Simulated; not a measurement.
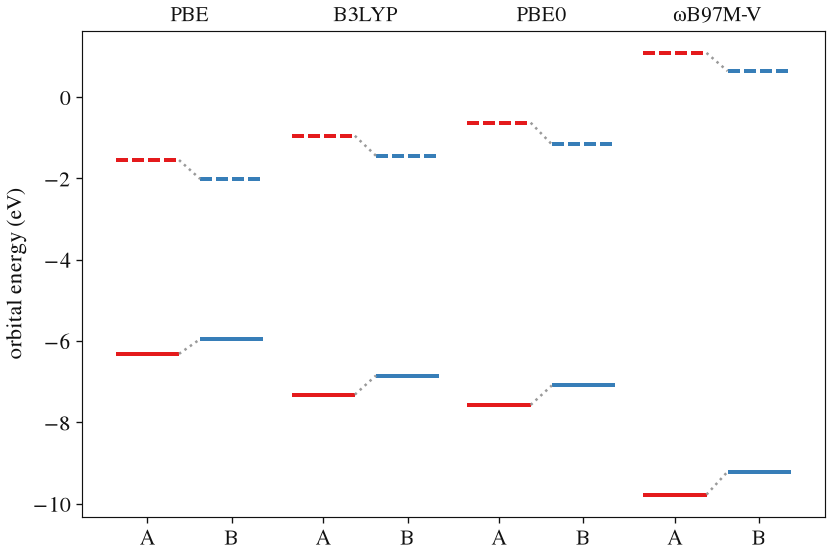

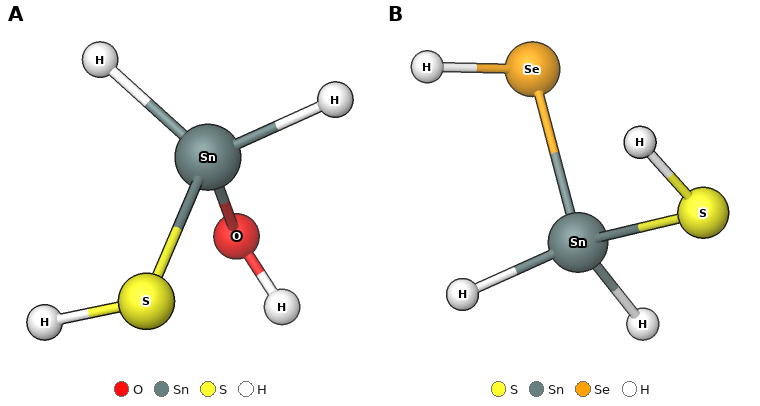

One change: A, SnH₄SO (SMILES [OH][SnH2][SH]), becomes B, SnH₄SeS (SMILES [SH][SnH2][SeH]). OH on Sn is replaced by SeH. HOMO (solid) and LUMO (dashed) computed in def2-TZVPP at PBE0-D4/def2-TZVP geometries, both minima by their frequencies, gas phase. Empty levels above zero depend strongly on the basis.

What does the change do to HOMO and LUMO?

Answer. PBE: the HOMO rises by 0.36 eV, the LUMO falls by 0.46 eV, and the separation goes from 4.76 to 3.94 eV. B3LYP: the HOMO rises by 0.47 eV, the LUMO falls by 0.49 eV, and the separation goes from 6.36 to 5.40 eV. PBE0: the HOMO rises by 0.48 eV, the LUMO falls by 0.53 eV, and the separation goes from 6.94 to 5.93 eV. ωB97M-V: the HOMO rises by 0.56 eV, the LUMO falls by 0.45 eV, and the separation goes from 10.86 to 9.85 eV.

Do the functionals agree on the effect?

Answer. They agree on the direction for both levels; the HOMO shift lies between 0.36 and 0.56 eV and the LUMO shift between −0.53 and −0.45 eV, while the separations themselves differ by up to 6.1 eV between functionals.

Caveats: core potentials past krypton; spin-orbit coupling is left out, and with Sn it can shift these values.
